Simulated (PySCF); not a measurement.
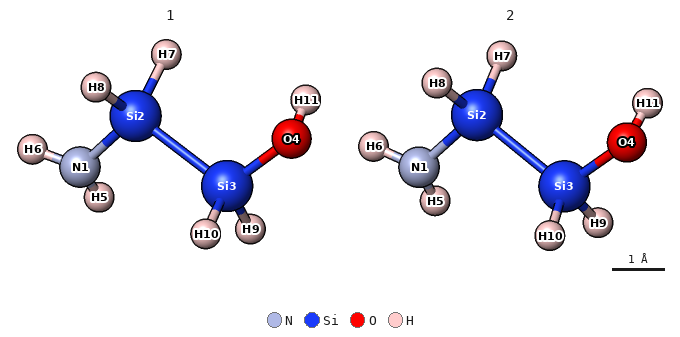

Two geometries of Si2NH7O, drawn at one scale. One is the start of a relaxation, the other its converged end. Style: ball-and-stick. Shown at a tilt.

Computed with PBE0-D3(BJ)/def2-SVP geometry optimisation, gas phase (PySCF). 

Which one is relaxed?

Structure 1 is the relaxed one. The start comes from GFN2-xTB. Its atoms were then displaced at random by about 0.01 Å. After 8 geometry steps the energy has fallen by 5.99 kcal/mol. The largest move after the best rigid fit is that of H9, 0.19 Å. Largest moves by element: H 0.19 Å, O 0.14 Å, N 0.12 Å, Si 0.10 Å. Near-neighbour distances that change, for instance: Si2–Si3 2.285 → 2.349 Å, Si2–H8 1.454 → 1.496 Å, Si3–H9 1.468 → 1.504 Å, Si3–H10 1.457 → 1.490 Å. Among the angles between lasting bonds that change: O4–Si3–H10 97.7° → 106.1°, O4–Si3–H9 106.0° → 111.8°, Si2–Si3–H10 117.6° → 111.8°. The run took 31 s on 1 thread of Arm Neoverse V1, on a shared host.
